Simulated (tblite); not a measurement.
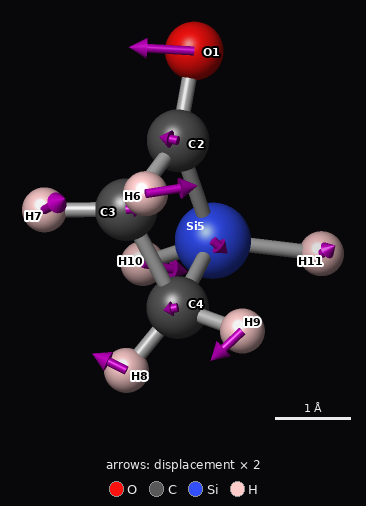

A relaxation of C₃H₆OSi. The starting structure is drawn; purple arrows show the displacements, magnified 2 times. The two geometries are superimposed by the best rigid fit.

A ball-and-stick model, seen from a free direction.

These are results of GFN2-xTB geometry optimisation, gas phase (tblite 0.8.0), not measurements. 

What happened in the run?

After 61 geometry steps the energy has fallen by 0.519 eV. O1 moves most after the best rigid fit: 0.44 Å. Largest moves by element: O 0.44 Å, H 0.36 Å, C 0.14 Å, Si 0.14 Å. Some distances before and after: C2–Si5 1.793 → 1.939 Å, C4–Si5 1.877 → 1.922 Å, Si5–H11 1.498 → 1.460 Å, C3–C4 1.578 → 1.543 Å. Among the angles between lasting bonds that change: O1–C2–Si5 128.0° → 137.8°, O1–C2–C3 137.1° → 128.8°, C2–C3–C4 93.5° → 99.1°.

Timing: the GFN2-xTB geometry optimisation behind this (11 atoms in its input) needed 0.4 s of wall time on one thread of Arm Neoverse N1, with a peak memory of 0.18 GiB. The host was shared with other jobs, which can slow a run.
